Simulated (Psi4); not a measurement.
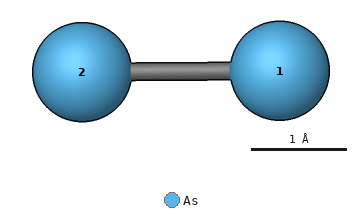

Fig. 1: The structure as given in the input (ball-and-stick view, seen on its broad side; atoms are numbered from 1 in the order of the input).

Excited-state calculation of As$_{2}$

As$_{2}$, SMILES [As]#[As], computed with TDDFT (B3LYP)/may-cc-pVTZ, RKS (Psi4 1.11).

The geometry comes from this level: PBE0-D4/def2-TZVP.

The input (as2.py):
```python
import psi4

psi4.set_memory('1600 MB')
psi4.set_num_threads(1)
psi4.core.set_output_file('output.dat', False)

mol = psi4.geometry("""
As     0.000000     0.000000     0.002480
As     0.000000     0.000000     2.091490
units angstrom
symmetry c1
""")

options = {'basis': 'may-cc-pVTZ', 'reference': 'rks', 'puream': True, 'scf_type': 'pk', 'dft_radial_points': 99, 'dft_spherical_points': 590, 'save_jk': True}
psi4.set_options(options)

from psi4.driver.procrouting.response.scf_response import tdscf_excitations
e, wfn = psi4.energy('b3lyp', molecule=mol, return_wfn=True)
states = tdscf_excitations(wfn, states=4, tda=False)
for k, s in enumerate(states, 1):
    print(f"root {k}: {s['EXCITATION ENERGY'] * 27.211386:.4f} eV  f = {s['OSCILLATOR STRENGTH (LEN)']:.4f}  {s['SYMMETRY']}")
print(f'total energy {e:.8f} hartree = {e * 27.211386:.5f} eV')
```

Hardware: 1 thread of Intel Xeon (Granite Rapids), 12 GiB of memory available, shared host.

Command:
```bash
python as2.py
```

What the program printed:
```
=> Loading Basis Set <=

    Name: MAY-CC-PVTZ
    Role: ORBITAL
    Keyword: BASIS

         ---------------------------------------------------------
                                   SCF
                              RKS Reference
                        1 Threads,   1525 MiB Core
         ---------------------------------------------------------

  ==> Geometry <==

    Molecular point group: c1
    Full point group: D_inf_h

    Geometry (in Angstrom), charge = 0, multiplicity = 1:

       Center              X                  Y                   Z               Mass
    ------------   -----------------  -----------------  -----------------  -----------------
         AS           0.000000000000     0.000000000000    -1.044505000000    74.921594570000
         AS           0.000000000000     0.000000000000     1.044505000000    74.921594570000

  Running in c1 symmetry.

  Rotational constants: A = ************  B =      0.10312  C =      0.10312 [cm^-1]
  Rotational constants: A = ************  B =   3091.42806  C =   3091.42806 [MHz]
  Nuclear repulsion =  275.859848645832244

  Charge       = 0
  Multiplicity = 1
  Electrons    = 66
  Nalpha       = 33
  Nbeta        = 33

  ==> Algorithm <==

  SCF Algorithm Type is PK.
  DIIS enabled.
  MOM disabled.
  Fractional occupation disabled.
  Guess Type is SAD.
  Energy threshold   = 1.00e-06
  Density threshold  = 1.00e-06
  Integral threshold = 1.00e-12

  ==> Primary Basis <==

  Basis Set: MAY-CC-PVTZ
    Blend: MAY-CC-PVTZ
    Number of shells: 34
    Number of basis functions: 94
    Number of Cartesian functions: 106
    Spherical Harmonics?: true
    Max angular momentum: 3

  ==> DFT Potential <==

   => LibXC <=

    Version 7.1.2

   => Composite Functional: B3LYP <=

    B3LYP Hyb-GGA Exchange-Correlation Functional

    Deriv               =              1
    GGA                 =           TRUE
    Meta                =          FALSE

    Exchange Hybrid     =           TRUE
    MP2 Hybrid          =          FALSE

   => Exchange Functionals <=

    0.0800   Slater exchange
    0.7200         Becke 88

   => Exact (HF) Exchange <=

    0.2000               HF

   => Correlation Functionals <=

    0.1900   Vosko, Wilk & Nusair (VWN5_RPA)
    0.8100   Lee, Yang & Parr

   => LibXC Density Thresholds  <==

    XC_HYB_GGA_XC_B3LYP:  1.00E-15

   => Molecular Quadrature <=

    Radial Scheme          =       TREUTLER
    Pruning Scheme         =           NONE
    Nuclear Scheme         =       TREUTLER

    Blocking Scheme        =         OCTREE
    BS radius alpha        =              1
    Pruning alpha          =              1
    Radial Points          =             99
    Spherical Points       =            590
    Total Points           =         113324
    Total Blocks           =            998
    Max Points             =            255
    Max Functions          =             94
    Weights Tolerance      =       1.00E-15

  ==> Integral Setup <==

  Using in-core PK algorithm.
   Calculation information:
      Number of atoms:                   2
      Number of AO shells:              34
      Number of primitives:            242
      Number of atomic orbitals:       106
      Number of basis functions:        94

      Integral cutoff                 1.00e-12
      Number of threads:                 1

  Performing in-core PK
  Using 19940690 doubles for integral storage.
  We computed 177245 shell quartets total.
  Whereas there are 177310 unique shell quartets.

  ==> DiskJK: Disk-Based J/K Matrices <==

    J tasked:                  Yes
    K tasked:                  Yes
    wK tasked:                  No
    Memory [MiB]:              864
    Schwarz Cutoff:          1E-12

  Cached 100.0% of DFT collocation blocks in 0.273 [GiB].

  Minimum eigenvalue in the overlap matrix is 1.2511993779E-03.
  Reciprocal condition number of the overlap matrix is 2.5251688961E-04.
    Using symmetric orthogonalization.

  ==> Pre-Iterations <==

  SCF Guess: Superposition of Atomic Densities via on-the-fly atomic UHF (no occupation information).

   -------------------------
    Irrep   Nso     Nmo
   -------------------------
     A         94      94
   -------------------------
    Total      94      94
   -------------------------

  ==> Iterations <==

                        Total Energy        Delta E     RMS |[F,P]|

   @RKS iter SAD: -4465.62945726480848   -4.46563e+03   0.00000e+00
   @RKS iter   1: -4470.37311985094402   -4.74366e+00   2.79391e-02 ADIIS/DIIS
   @RKS iter   2: -4470.10113117600213    2.71989e-01   3.38358e-02 ADIIS/DIIS
   @RKS iter   3: -4471.92622282448065   -1.82509e+00   9.14695e-04 ADIIS/DIIS
   @RKS iter   4: -4471.92735150435692   -1.12868e-03   7.36815e-04 ADIIS/DIIS
   @RKS iter   5: -4471.93059591695146   -3.24441e-03   1.54100e-05 DIIS
   @RKS iter   6: -4471.93059779738178   -1.88043e-06   4.60282e-06 DIIS
   @RKS iter   7: -4471.93059788287337   -8.54916e-08   2.65118e-07 DIIS
  Energy and wave function converged.

  ==> Post-Iterations <==

   Electrons on quadrature grid:
      Ntotal   =   66.0000000337 ; deviation = 3.370e-08

    Orbital Energies [Eh]
    ---------------------

    Doubly Occupied:

       1A   -425.880377     2A   -425.880377     3A    -53.863428
       4A    -53.863394     5A    -48.150930     6A    -48.150930
       7A    -48.150929     8A    -48.150929     9A    -48.149116
      10A    -48.149113    11A     -7.010417    12A     -7.010223
      13A     -5.067644    14A     -5.067644    15A     -5.067524
      16A     -5.067524    17A     -5.063550    18A     -5.062215
      19A     -1.661715    20A     -1.657843    21A     -1.657843
      22A     -1.657089    23A     -1.657089    24A     -1.656754
      25A     -1.656754    26A     -1.651014    27A     -1.651014
      28A     -1.646675    29A     -0.668601    30A     -0.482974
      31A     -0.281416    32A     -0.268158    33A     -0.268158

    Virtual:

      34A     -0.106102    35A     -0.106102    36A     -0.000987
      37A      0.004930    38A      0.031083    39A      0.031083
      40A      0.040985    41A      0.060550    42A      0.060550
      43A      0.075939    44A      0.112532    45A      0.217211
      46A      0.217211    47A      0.234638    48A      0.239352
      49A      0.239352    50A      0.303161    51A      0.303161
      52A      0.317499    53A      0.325000    54A      0.325000
      55A      0.328182    56A      0.347662    57A      0.347662
      58A      0.464317    59A      0.534678    60A      0.534678
      61A      0.543145    62A      0.754991    63A      1.018400
      64A      1.018400    65A      1.018401    66A      1.018401
      67A      1.055051    68A      1.108420    69A      1.108420
      70A      1.199559    71A      1.199559    72A      1.290564
      73A      1.290565    74A      1.328058    75A      1.328059
      76A      1.422730    77A      1.422730    78A      1.431240
      79A      1.431240    80A      1.438079    81A      1.446873
      82A      1.446873    83A      1.470187    84A      1.484174
      85A      1.484174    86A      1.488540    87A      1.488540
      88A      1.727721    89A      1.868761    90A      1.868761
      91A      1.936706    92A      2.004994    93A      2.256843
      94A      3.711892

    Final Occupation by Irrep:
              A
    DOCC [    33 ]
    NA   [    33 ]
    NB   [    33 ]

  @RKS Final Energy: -4471.93059788287337

   => Energetics <=

    Nuclear Repulsion Energy =            275.8598486458322441
    One-Electron Energy =               -6779.1014477302151136
    Two-Electron Energy =                2164.9411502328412098
    DFT Exchange-Correlation Energy =    -133.6301490313323370
    Empirical Dispersion Energy =           0.0000000000000000
    VV10 Nonlocal Energy =                  0.0000000000000000
    Total Energy =                      -4471.9305978828742809

Computation Completed

Properties will be evaluated at   0.000000,   0.000000,   0.000000 [a0]

Properties computed using the SCF density matrix

 Multipole Moments:

 ------------------------------------------------------------------------------------
     Multipole            Electronic (a.u.)      Nuclear  (a.u.)        Total (a.u.)
 ------------------------------------------------------------------------------------

 L = 1.  Multiply by 2.5417464519 to convert [e a0] to [Debye]
 Dipole X            :         -0.0000000            0.0000000           -0.0000000
 Dipole Y            :         -0.0000000            0.0000000           -0.0000000
 Dipole Z            :          0.0000000            0.0000000            0.0000000
 Magnitude           :                                                    0.0000000

 ------------------------------------------------------------------------------------

	total time  =         39 seconds =       0.65 minutes

******************************************************************************************
**********                               WARNING                                **********
**********       The names of excited state variables changed between 1.5       **********
**********     and 1.6. For a quick solution, remove the symmetry specifier     **********
**********   from the variable name. For full details, see 'Notes on Psivars'   **********
**********                        in the documentation.                         **********
******************************************************************************************

         ---------------------------------------------------------
                         TDSCF excitation energies
         ---------------------------------------------------------

  ==> Options <==

     Residual threshold  : 1.0000e-04
     Initial guess       : denominators
     Reference           : RHF
     Solver type         : RPA (Hamiltonian)

  ==> Requested Excitations <==

      4 singlet states with A symmetry

  ==> Seeking the lowest 4 singlet states with A symmetry

                        Generalized Hamiltonian Solver

  ==> Options <==

    Max number of iterations        = 60
    Eigenvector tolerance           = 1.0000e-04
    Max number of expansion vectors = 800

  => Iterations <=
                              Max[D[value]]     Max[|R|]   # vectors
  HamiltonianSolver iter   1:   1.43135e-01  1.31954e-01     16
  HamiltonianSolver iter   2:   5.63041e-03  2.28491e-02     24
  HamiltonianSolver iter   3:   7.41742e-05  3.72493e-03     32
  HamiltonianSolver iter   4:   2.01092e-06  7.20648e-04     40
  HamiltonianSolver iter   5:   8.47156e-08  1.38537e-04     46
  HamiltonianSolver iter   6:   1.70188e-09  2.27130e-05     48      Converged

******************************************************************************************
**********                               WARNING                                **********
**********  Length-gauge rotatory strengths are **NOT** gauge-origin invariant  **********
******************************************************************************************

                                    Excitation Energy         Total Energy        Oscillator Strength             Rotatory Strength
     #   Sym: GS->ES (Trans)        au              eV              au          au (length)    au (velocity)    au (length)    au (velocity)
    ---- -------------------- --------------- --------------- --------------- --------------- --------------- --------------- ---------------
     1        A->A (1 A)       0.10991         2.99070        -4471.82069      0.0000          0.0000         -0.0000         -0.0000
     2        A->A (1 A)       0.12326         3.35396        -4471.80734      0.0000          0.0000         -0.0000         -0.0000
     3        A->A (1 A)       0.12326         3.35396        -4471.80734      0.0000          0.0000          0.0000          0.0000
     4        A->A (1 A)       0.13743         3.73962        -4471.79317      0.0000          0.0000         -0.0000          0.0000

Contributing excitations and de-excitations
Only contributions with abs(coeff) > 1.00e-01 will be printed:

Excited State    1 (1 A):   0.10991 au   414.57 nm f = 0.0000
  Sums of squares: Xssq =  1.002648e+00; Yssq =  2.647923e-03; Xssq - Yssq =  1.000000e+00
     32a  ->  34a     0.640865 (41.071%)
     32a  ->  35a     0.299695 ( 8.982%)
     33a  ->  34a     0.299695 ( 8.982%)
     33a  ->  35a    -0.640865 (41.071%)

Excited State    2 (1 A):   0.12326 au   369.66 nm f = 0.0000
  Sums of squares: Xssq =  1.000451e+00; Yssq =  4.509550e-04; Xssq - Yssq =  1.000000e+00
     32a  ->  34a     0.295672 ( 8.742%)
     32a  ->  35a     0.642187 (41.240%)
     33a  ->  34a    -0.642187 (41.240%)
     33a  ->  35a     0.295672 ( 8.742%)

Excited State    3 (1 A):   0.12326 au   369.66 nm f = 0.0000
  Sums of squares: Xssq =  1.000451e+00; Yssq =  4.509586e-04; Xssq - Yssq =  1.000000e+00
     32a  ->  34a     0.642187 (41.240%)
     32a  ->  35a    -0.295672 ( 8.742%)
     33a  ->  34a     0.295672 ( 8.742%)
     33a  ->  35a     0.642187 (41.240%)

Excited State    4 (1 A):   0.13743 au   331.54 nm f = 0.0000
  Sums of squares: Xssq =  1.005263e+00; Yssq =  5.263118e-03; Xssq - Yssq =  1.000000e+00
     31a  ->  35a     0.996368 (99.275%)

******************************************************************************************
**********                               WARNING                                **********
**********       The names of excited state variables changed between 1.5       **********
**********     and 1.6. For a quick solution, remove the symmetry specifier     **********
**********   from the variable name. For full details, see 'Notes on Psivars'   **********
**********                        in the documentation.                         **********
******************************************************************************************
```

Standard output:
```
root 1: 2.9907 eV  f = 0.0000  A
root 2: 3.3540 eV  f = 0.0000  A
root 3: 3.3540 eV  f = 0.0000  A
root 4: 3.7396 eV  f = 0.0000  A
total energy -4471.93059788 hartree = -121687.42966 eV
```

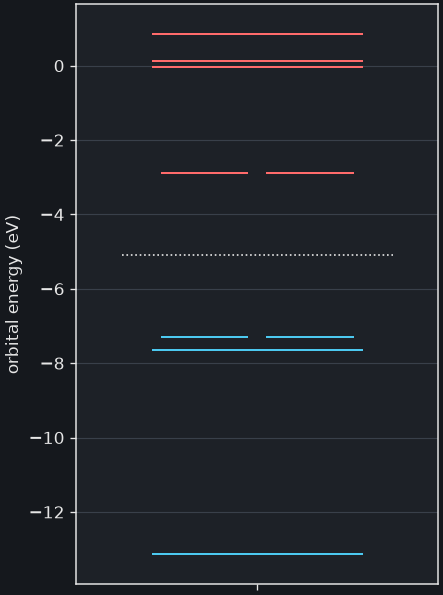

Fig. 2: Orbital energies near the frontier; the dotted line parts filled from empty levels, and levels within 0.02 eV of each other stand side by side. Highest filled −7.30 eV, lowest empty −2.89 eV, 4.41 eV apart.

Summary:

```tsv
quantity	value
outcome	converged
total energy	−4471.930598 hartree
basis functions	94
HOMO	−7.30 eV
LUMO	−2.89 eV
dipole moment	0.00 D
lowest excitation	2.99 eV
wall time	52 s
peak memory	1.4 GiB
```
